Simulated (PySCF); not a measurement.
# MnF5 (-3): ligand-field states

What do calculations give for the ligand-field states of MnF5 (-3)?

Programs: PySCF 2.14.0, with routines of our own; each step states its level. All values are computed. Atoms count from 0.

## Step 1: The system as given

6 atoms, charge -3, states of the metal's open shell are computed; geometry from: model geometry, bond lengths from ionic radii.

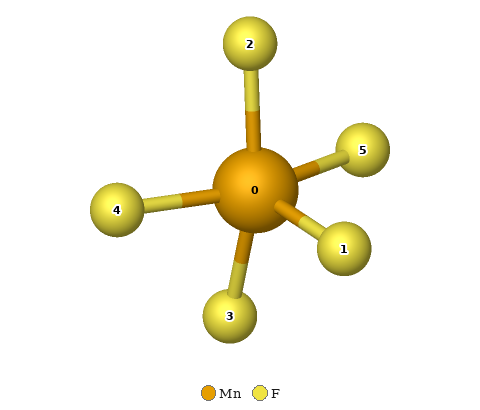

The starting geometry (manganese amber, fluorine yellow); sticks join atoms by distance alone.

## Step 2: Ligand-field states: state-averaged CASSCF in water

What the job is given:

```
{"job": {"kind": "lf", "basis": {"metal": "x2c-TZVPall", "ligand": "x2c-SVPall"}, "nevpt": true, "solvent": "water"}, "charge": -3, "metal": "Mn", "open_shell": "d5"}
Mn     0.000000     0.000000     0.000000
F      0.000000     0.000000     2.070000
F      2.038552     0.000000    -0.359452
F     -2.038552     0.000000    -0.359452
F      0.000000     2.038552    -0.359452
F     -0.000000    -2.038552    -0.359452
```

With the program's defaults for keys left out, this is: state-averaged CASSCF of the metal d shell, SC-NEVPT2 on the averaged canonical orbitals, state-interaction spin-orbit coupling.

On the command line:

```
OMP_NUM_THREADS=1 python lf_run.py task.json out
```

The driver reads the jobs from task.json and runs them one after another.

Standard output:

```text
basis functions 118, electrons 73, active (5e, 5o)
stage 1: DIIS on the effective Fock matrix, level shift 0.30
cycle   1  E = -1648.4101565843  dE = -1.648e+03  max|g| = 3.700e+00
cycle   2  E = -1652.7319076462  dE = -4.322e+00  max|g| = 1.877e+00
cycle   3  E = -1654.2760848846  dE = -1.544e+00  max|g| = 1.208e+00
cycle   4  E = -1654.8377907125  dE = -5.617e-01  max|g| = 2.170e-01
cycle   5  E = -1654.8838416763  dE = -4.605e-02  max|g| = 9.517e-02
cycle   6  E = -1654.8941735933  dE = -1.033e-02  max|g| = 5.678e-02
cycle   7  E = -1654.8967573369  dE = -2.584e-03  max|g| = 3.265e-02
cycle   8  E = -1654.8977954055  dE = -1.038e-03  max|g| = 1.787e-02
cycle   9  E = -1654.8980754121  dE = -2.800e-04  max|g| = 9.513e-03
cycle  10  E = -1654.8981576099  dE = -8.220e-05  max|g| = 5.036e-03
cycle  11  E = -1654.8981879467  dE = -3.034e-05  max|g| = 2.238e-03
cycle  12  E = -1654.8981952714  dE = -7.325e-06  max|g| = 1.105e-03
cycle  13  E = -1654.8981972129  dE = -1.942e-06  max|g| = 6.695e-04
cycle  14  E = -1654.8981976169  dE = -4.040e-07  max|g| = 3.958e-04
cycle  15  E = -1654.8981977387  dE = -1.218e-07  max|g| = 2.312e-04
cycle  16  E = -1654.8981977730  dE = -3.430e-08  max|g| = 1.298e-04
cycle  17  E = -1654.8981977839  dE = -1.095e-08  max|g| = 7.001e-05
cycle  18  E = -1654.8981977879  dE = -3.932e-09  max|g| = 3.774e-05
cycle  19  E = -1654.8981977891  dE = -1.244e-09  max|g| = 1.964e-05
cycle  20  E = -1654.8981977894  dE = -3.331e-10  max|g| = 1.005e-05
cycle  21  E = -1654.8981977895  dE = -6.253e-11  max|g| = 5.229e-06
converged average energy = -1654.8981977895

 mult deg   label        CASSCF/cm-1   NEVPT2/cm-1
   6   1   6A1                 0.0           0.0
   4   1   4A2             25341.6       20724.2
   4   2   4E              27050.4       22756.5
   4   1   4B1             29696.8       26268.0
   4   2   4E              30035.9       27161.2
   4   1   4A1             30423.6       27676.2
   4   1   4B2             30568.7       27868.0
   4   1   4A1             30684.5       28114.6
   4   2   4E              35466.8       31244.5
   4   1   4B1             36724.8       31567.6
   2   2   2E              38352.4       33073.0
   2   1   2B2             38438.6       33131.7
   4   1   4B2             38001.8       33353.4
   4   1   4A1             37983.9       33534.5
   4   2   4E              38355.7       33852.5
   2   1   2A2             39357.4       34510.7
   2   1   2B2             40312.4       35244.3
   2   1   2B1             40191.1       35570.2
   2   2   2E              41316.6       37003.5
   4   1   4A2             40270.6       37289.4
   2   1   2A1             42118.7       37953.8
   2   2   2E              44887.9       38372.1
   2   2   2E              42617.3       38959.0
   2   1   2B1             43151.0       40000.5
   2   1   2A1             43423.1       40366.0
   2   1   2A1             46862.5       40722.9
   2   1   2B2             45719.8       40895.7
   2   1   2A2             48647.9       42371.5
   2   2   2E              48807.8       42473.8
   2   1   2B1             48468.4       42646.6
   2   2   2E              49690.6       43956.8
   2   1   2B1             50747.6       44579.9
   4   1   4B2             51086.5       44990.5
   4   2   4E              51422.9       45377.0
   4   1   4A2             52183.8       46526.4
   2   1   2A1             53262.8       46746.0
   2   1   2A2             52853.7       47301.0
   2   1   2B1             52232.1       47328.4
   2   1   2B2             53158.6       47369.5
   2   2   2E              53176.5       47764.3
   2   1   2A1             54155.7       47963.1
   2   2   2E              53712.5       48204.2
   4   1   4B1             54340.0       49220.3
   2   1   2B2             55553.1       50124.9
   2   1   2A2             55617.1       50411.2
   4   2   4E              55494.8       50714.6
   2   2   2E              56427.2       50794.7
   2   2   2E              57499.3       51545.2
   2   2   2E              59268.9       52720.8
   2   1   2A1             58165.5       53248.2
   2   1   2B1             59086.5       53361.0
   2   1   2B1             60003.7       53483.8
   2   1   2A2             58677.5       54155.4
   2   1   2B2             59473.5       54197.3
   2   1   2A2             60844.6       54251.8
   2   1   2A1             64023.1       55187.5
   2   2   2E              60329.9       56285.1
   2   2   2E              62101.3       56358.3
   2   1   2B2             62121.0       56625.8
   2   1   2B2             72898.5       63503.2

spin-orbit levels / cm-1
      0.00  x2  6A1 1.00
      0.25  x2  6A1 1.00
      0.76  x2  6A1 1.00
  20716.05  x2  4A2 1.00
  20722.07  x2  4A2 1.00
  22707.08  x2  4E 1.00
  22743.08  x2  4E 1.00
  22765.07  x2  4E 1.00
  22798.02  x2  4E 1.00
  26263.53  x2  4B1 0.99
  26264.07  x2  4B1 1.00
  27110.10  x2  4E 1.00
  27138.14  x2  4E 0.99
  27171.05  x2  4E 0.99
  27212.41  x2  4E 1.00
  27667.63  x2  4A1 1.00
  27678.14  x2  4A1 1.00
  27864.77  x2  4B2 1.00
  27868.60  x2  4B2 1.00
  28109.92  x2  4A1 1.00
  28118.84  x2  4A1 1.00
  30978.67  x2  4E 1.00
  31091.42  x2  4E 0.90 4B1 0.09
  31215.98  x2  4E 0.74 4B1 0.26
  31438.80  x2  4E 0.85 4B1 0.14
  31612.69  x2  4B1 0.90 4E 0.09
  31724.49  x2  4B1 0.59 4E 0.40
  32851.87  x2  2E 0.68 2B2 0.29
  33126.10  x2  4B2 0.69 4E 0.29
  33134.59  x2  2E 0.90 4B2 0.08
```

Wall time 9.7 s (1 thread of Intel Xeon Platinum 8488C, shared host); peak memory 0.3 GiB.

From this job:

| quantity | value |
| --- | --- |
| spin-orbit constant ζ | 309 cm⁻¹ |

Powder susceptibility:

| T (K) | χT (cm³ K/mol) | μ(eff) |
| --- | --- | --- |
| 2 | 4.374 | 5.91 |
| 5 | 4.384 | 5.92 |
| 10 | 4.385 | 5.92 |
| 20 | 4.386 | 5.92 |
| 30 | 4.386 | 5.92 |
| 50 | 4.386 | 5.92 |
| 75 | 4.386 | 5.92 |
| 100 | 4.386 | 5.92 |
| 150 | 4.386 | 5.92 |
| 200 | 4.386 | 5.92 |
| 250 | 4.386 | 5.92 |
| 300 | 4.386 | 5.92 |

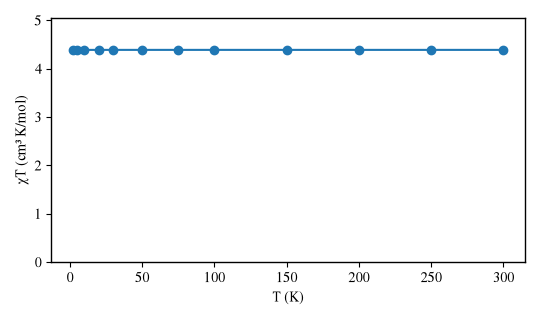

χT against temperature.

## Step 3: Ligand-field states: state-averaged CASSCF (apical angle at 90°) in water

What the job is given:

```
{"job": {"kind": "lf", "basis": {"metal": "x2c-TZVPall", "ligand": "x2c-SVPall"}, "nevpt": true, "solvent": "water", "reuse": true}, "charge": -3, "metal": "Mn", "open_shell": "d5"}
Mn     0.000000     0.000000     0.000000
F      0.000000     0.000000     2.070000
F      2.070000     0.000000     0.000000
F     -2.070000     0.000000     0.000000
F      0.000000     2.070000     0.000000
F     -0.000000    -2.070000     0.000000
```

Level: state-averaged CASSCF of the metal d shell, SC-NEVPT2 on the averaged canonical orbitals, state-interaction spin-orbit coupling.

Standard output:

```text
basis functions 118, electrons 73, active (5e, 5o)
start from the orbitals of the previous structure
stage 1: DIIS on the effective Fock matrix, level shift 0.30
cycle   1  E = -1654.0888750521  dE = -1.654e+03  max|g| = 1.531e+00
cycle   2  E = -1654.8113783128  dE = -7.225e-01  max|g| = 2.804e-01
cycle   3  E = -1654.8723665316  dE = -6.099e-02  max|g| = 8.506e-02
cycle   4  E = -1654.8814199479  dE = -9.053e-03  max|g| = 4.427e-02
cycle   5  E = -1654.8846316669  dE = -3.212e-03  max|g| = 2.119e-02
cycle   6  E = -1654.8851499962  dE = -5.183e-04  max|g| = 1.036e-02
cycle   7  E = -1654.8853258335  dE = -1.758e-04  max|g| = 5.102e-03
cycle   8  E = -1654.8853907617  dE = -6.493e-05  max|g| = 2.823e-03
cycle   9  E = -1654.8854053751  dE = -1.461e-05  max|g| = 1.889e-03
cycle  10  E = -1654.8854096145  dE = -4.239e-06  max|g| = 1.136e-03
cycle  11  E = -1654.8854107702  dE = -1.156e-06  max|g| = 6.133e-04
cycle  12  E = -1654.8854111294  dE = -3.592e-07  max|g| = 3.586e-04
cycle  13  E = -1654.8854112166  dE = -8.718e-08  max|g| = 2.000e-04
cycle  14  E = -1654.8854112456  dE = -2.898e-08  max|g| = 1.102e-04
cycle  15  E = -1654.8854112552  dE = -9.633e-09  max|g| = 5.500e-05
cycle  16  E = -1654.8854112581  dE = -2.928e-09  max|g| = 3.150e-05
cycle  17  E = -1654.8854112591  dE = -9.154e-10  max|g| = 1.733e-05
cycle  18  E = -1654.8854112594  dE = -3.022e-10  max|g| = 1.011e-05
cycle  19  E = -1654.8854112594  dE = -8.072e-11  max|g| = 5.460e-06
converged average energy = -1654.8854112594

 mult deg   label        CASSCF/cm-1   NEVPT2/cm-1
   6   1   6A1                 0.0           0.0
   4   1   4A2             24897.5       20213.1
   4   2   4E              26098.8       21498.2
   4   1   4B1             29129.4       25225.1
   4   2   4E              29697.6       26788.6
   4   1   4A1             30252.8       27459.0
   4   1   4B2             30482.3       27775.0
   4   1   4A1             30584.9       28070.3
   4   2   4E              34833.9       30545.8
   4   1   4B1             36312.4       31031.7
   2   1   2B2             37016.5       31420.1
   2   2   2E              37500.8       32126.2
   4   1   4A1             37708.0       33294.6
   4   1   4B2             38039.2       33360.7
   2   1   2A2             38817.6       33837.2
   4   2   4E              38617.2       34123.2
   2   1   2B2             39838.8       34643.0
   2   1   2B1             39765.7       35071.1
   2   2   2E              40598.0       35988.6
   2   1   2A1             41565.6       37087.2
   4   1   4A2             40487.1       37571.1
   2   2   2E              44442.6       37851.2
   2   2   2E              42137.3       38224.5
   2   1   2B1             42757.8       39495.1
   2   1   2A1             43162.2       40039.7
   2   1   2A1             46621.9       40434.9
   2   1   2B2             45345.7       40667.8
   2   1   2A2             47911.2       41250.9
   2   2   2E              47837.4       41377.1
   2   1   2B1             47775.8       42070.6
   2   2   2E              49100.8       43285.8
   2   1   2B1             50004.3       43359.2
   4   1   4B2             50641.1       44454.5
   2   1   2A1             52254.8       45387.7
   4   2   4E              51511.7       45496.1
   4   1   4A2             52229.3       46622.0
   2   2   2E              52566.8       46840.2
   2   1   2A2             52648.2       47153.1
   2   1   2B2             53043.0       47195.2
   2   1   2B1             52156.8       47314.1
   2   1   2A1             53693.2       47411.2
   2   2   2E              53566.8       48205.6
   2   1   2B2             55135.1       49563.5
   2   1   2A2             55467.5       50102.6
   4   1   4B1             54935.0       50145.9
   2   2   2E              56186.8       50452.2
   2   2   2E              57183.1       51038.2
   4   2   4E              56450.0       51954.5
   2   1   2B1             58990.2       52561.8
   2   2   2E              59374.7       53013.4
   2   1   2A1             58462.6       53498.5
   2   1   2A2             58905.2       54389.4
   2   1   2A1             63271.3       54460.6
   2   1   2B2             59758.1       54481.9
   2   1   2A2             61125.9       54667.2
   2   1   2B1             60557.8       54798.3
   2   2   2E              60769.3       56722.3
   2   2   2E              62864.8       57387.4
   2   1   2B2             62922.6       57578.1
   2   1   2B2             72586.2       63092.8

spin-orbit levels / cm-1
      0.00  x2  6A1 1.00
      0.25  x2  6A1 1.00
      0.75  x2  6A1 1.00
  20203.08  x2  4A2 1.00
  20206.18  x2  4A2 0.99
  21439.55  x2  4E 1.00
  21485.05  x2  4E 0.99
  21512.45  x2  4E 0.99
  21550.65  x2  4E 1.00
  25221.63  x2  4B1 1.00
  25223.63  x2  4B1 1.00
  26732.83  x2  4E 1.00
  26761.64  x2  4E 1.00
  26798.05  x2  4E 1.00
  26844.14  x2  4E 1.00
  27448.68  x2  4A1 1.00
  27460.99  x2  4A1 1.00
  27770.44  x2  4B2 1.00
  27774.77  x2  4B2 1.00
  28065.40  x2  4A1 1.00
  28075.24  x2  4A1 1.00
  30297.57  x2  4E 1.00
  30422.33  x2  4E 0.95 4B1 0.04
  30567.03  x2  4E 0.89 4B1 0.11
  30758.10  x2  4E 0.90 4B1 0.09
  31056.52  x2  4B1 0.95 4E 0.04
  31106.38  x2  4B1 0.79 4E 0.20
  31374.33  x2  2B2 0.91 2E 0.08
  32102.52  x2  2E 0.91 2B2 0.08
  32206.24  x2  2E 0.98
```

Wall time 6.4 s (1 thread of Intel Xeon Platinum 8488C, shared host); peak memory 0.31 GiB.

From this job:

| quantity | value |
| --- | --- |
| spin-orbit constant ζ | 310 cm⁻¹ |

Powder susceptibility:

| T (K) | χT (cm³ K/mol) | μ(eff) |
| --- | --- | --- |
| 2 | 4.374 | 5.91 |
| 20 | 4.386 | 5.92 |
| 100 | 4.386 | 5.92 |
| 300 | 4.386 | 5.92 |

## Step 4: Ligand-field states: state-averaged CASSCF (apical angle at 95°) in water

What the job is given:

```
{"job": {"kind": "lf", "basis": {"metal": "x2c-TZVPall", "ligand": "x2c-SVPall"}, "nevpt": true, "solvent": "water", "reuse": true}, "charge": -3, "metal": "Mn", "open_shell": "d5"}
Mn     0.000000     0.000000     0.000000
F      0.000000     0.000000     2.070000
F      2.062123     0.000000    -0.180412
F     -2.062123     0.000000    -0.180412
F      0.000000     2.062123    -0.180412
F     -0.000000    -2.062123    -0.180412
```

Method: state-averaged CASSCF of the metal d shell, SC-NEVPT2 on the averaged canonical orbitals, state-interaction spin-orbit coupling.

Standard output:

```text
basis functions 118, electrons 73, active (5e, 5o)
start from the orbitals of the previous structure
stage 1: DIIS on the effective Fock matrix, level shift 0.30
cycle   1  E = -1654.6788488596  dE = -1.655e+03  max|g| = 8.835e-01
cycle   2  E = -1654.8754416356  dE = -1.966e-01  max|g| = 1.512e-01
cycle   3  E = -1654.8912925153  dE = -1.585e-02  max|g| = 4.452e-02
cycle   4  E = -1654.8936307952  dE = -2.338e-03  max|g| = 2.184e-02
cycle   5  E = -1654.8943754594  dE = -7.447e-04  max|g| = 1.193e-02
cycle   6  E = -1654.8945044499  dE = -1.290e-04  max|g| = 5.636e-03
cycle   7  E = -1654.8945364498  dE = -3.200e-05  max|g| = 2.525e-03
cycle   8  E = -1654.8945460749  dE = -9.625e-06  max|g| = 1.135e-03
cycle   9  E = -1654.8945491734  dE = -3.099e-06  max|g| = 6.408e-04
cycle  10  E = -1654.8945500048  dE = -8.315e-07  max|g| = 4.049e-04
cycle  11  E = -1654.8945502085  dE = -2.036e-07  max|g| = 2.316e-04
cycle  12  E = -1654.8945502691  dE = -6.061e-08  max|g| = 1.397e-04
cycle  13  E = -1654.8945502884  dE = -1.931e-08  max|g| = 8.005e-05
cycle  14  E = -1654.8945502956  dE = -7.201e-09  max|g| = 4.465e-05
cycle  15  E = -1654.8945502977  dE = -2.120e-09  max|g| = 2.358e-05
cycle  16  E = -1654.8945502983  dE = -6.323e-10  max|g| = 1.299e-05
cycle  17  E = -1654.8945502985  dE = -1.580e-10  max|g| = 7.024e-06
converged average energy = -1654.8945502985

 mult deg   label        CASSCF/cm-1   NEVPT2/cm-1
   6   1   6A1                 0.0           0.0
   4   1   4A2             25040.9       20373.0
   4   2   4E              26443.6       21959.6
   4   1   4B1             29366.3       25664.6
   4   2   4E              29841.3       26944.0
   4   1   4A1             30343.6       27570.3
   4   1   4B2             30537.1       27837.5
   4   1   4A1             30645.4       28106.2
   4   2   4E              35106.8       30850.8
   4   1   4B1             36473.4       31245.3
   2   1   2B2             37528.0       32025.8
   2   2   2E              37796.9       32446.4
   4   1   4B2             38041.6       33383.5
   4   1   4A1             37853.3       33425.7
   4   2   4E              38555.4       34065.9
   2   1   2A2             39013.1       34076.7
   2   1   2B2             40010.3       34855.0
   2   1   2B1             39921.7       35244.5
   2   2   2E              40871.1       36368.1
   2   1   2A1             41786.5       37425.7
   4   1   4A2             40469.0       37525.4
   2   2   2E              44623.6       38073.9
   2   2   2E              42337.6       38520.3
   2   1   2B1             42936.7       39720.5
   2   1   2A1             43294.7       40201.5
   2   1   2A1             46722.1       40566.2
   2   1   2B2             45510.9       40796.7
   2   1   2A2             48211.8       41718.6
   2   2   2E              48217.7       41812.2
   2   1   2B1             48075.7       42329.9
   2   2   2E              49348.4       43578.9
   2   1   2B1             50302.1       43839.9
   4   1   4B2             50837.7       44685.1
   4   2   4E              51499.0       45468.3
   2   1   2A1             52680.7       45935.9
   4   1   4A2             52253.9       46635.3
   2   2   2E              52859.9       47235.2
   2   1   2A2             52766.0       47257.2
   2   1   2B2             53137.6       47313.5
   2   1   2B1             52231.1       47387.3
   2   1   2A1             53893.2       47667.5
   2   2   2E              53649.3       48257.7
   2   1   2B2             55344.6       49835.1
   4   1   4B1             54768.3       49848.4
   2   1   2A2             55560.4       50246.3
   2   2   2E              56344.2       50659.3
   2   2   2E              57358.1       51250.8
   4   2   4E              56161.0       51560.0
   2   1   2B1             59107.4       52839.9
   2   2   2E              59372.0       52962.0
   2   1   2A1             58401.0       53453.6
   2   1   2A2             58888.5       54378.9
   2   1   2B2             59722.0       54430.3
   2   1   2B1             60384.4       54441.6
   2   1   2A2             61056.1       54554.1
   2   1   2A1             63588.6       54780.6
   2   2   2E              60705.5       56675.2
   2   2   2E              62629.8       57051.9
   2   1   2B2             62710.0       57329.0
   2   1   2B2             72750.3       63300.8

spin-orbit levels / cm-1
      0.00  x2  6A1 1.00
      0.26  x2  6A1 1.00
      0.77  x2  6A1 1.00
  20364.00  x2  4A2 1.00
  20368.61  x2  4A2 0.99
  21903.56  x2  4E 1.00
  21945.70  x2  4E 1.00
  21971.78  x2  4E 1.00
  22008.46  x2  4E 1.00
  25660.94  x2  4B1 1.00
  25661.98  x2  4B1 1.00
  26889.46  x2  4E 1.00
  26918.18  x2  4E 0.99
  26953.66  x2  4E 1.00
  26998.46  x2  4E 1.00
  27560.55  x2  4A1 1.00
  27572.22  x2  4A1 1.00
  27833.33  x2  4B2 1.00
  27837.52  x2  4B2 1.00
  28101.43  x2  4A1 1.00
  28110.93  x2  4A1 1.00
  30596.74  x2  4E 1.00
  30716.90  x2  4E 0.93 4B1 0.06
  30853.73  x2  4E 0.82 4B1 0.17
  31054.06  x2  4E 0.87 4B1 0.12
  31277.51  x2  4B1 0.93 4E 0.06
  31353.22  x2  4B1 0.70 4E 0.29
  31943.75  x2  2B2 0.81 2E 0.18
  32451.58  x2  2E 0.80 2B2 0.18
  32525.55  x2  2E 0.98
```

Run time: 6.2 s. Hardware: 1 thread of Intel Xeon Platinum 8488C, shared host; peak memory 0.31 GiB.

From this job:

| quantity | value |
| --- | --- |
| spin-orbit constant ζ | 309 cm⁻¹ |

Powder susceptibility:

| T (K) | χT (cm³ K/mol) | μ(eff) |
| --- | --- | --- |
| 2 | 4.373 | 5.91 |
| 20 | 4.386 | 5.92 |
| 100 | 4.386 | 5.92 |
| 300 | 4.386 | 5.92 |

(Part 1 of 2 ends here.)
